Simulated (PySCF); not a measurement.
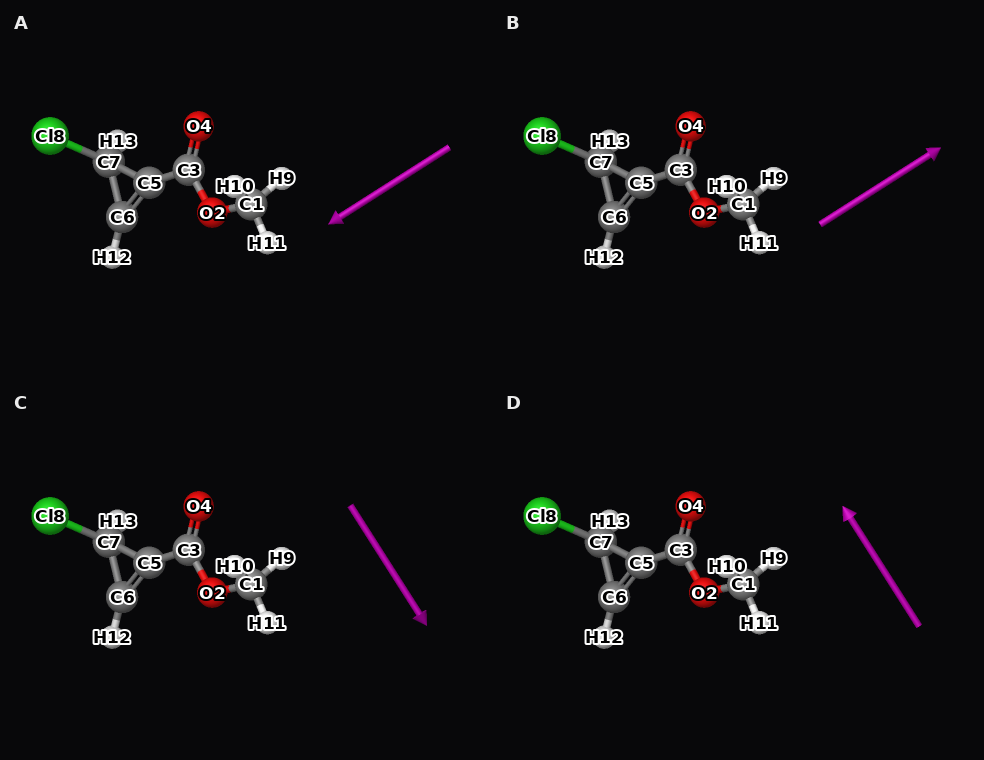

The same molecule four times, each with an arrow. The computed structure is the end point of a PBE0-D3(BJ)/def2-SVP optimisation. No frequency run is at hand to confirm it as a minimum. Properties computed with PBE0/pcSseg-1 in methanol (IEF-PCM) (PySCF 2.14.0).

> Which arrow points along the dipole moment, from the negative to the positive end?

C. The dipole moment is 5.02 D; it points from the side of Cl8 to the side of H11 (the outermost atoms at the two ends).

Time and hardware: the PBE0/pcSseg-1 NMR shielding run behind this (13 atoms in its input) took 21 s of wall time on one thread of Intel Xeon Platinum 8488C, with a peak memory of 0.9 GiB. The host was shared, so the time is rough.
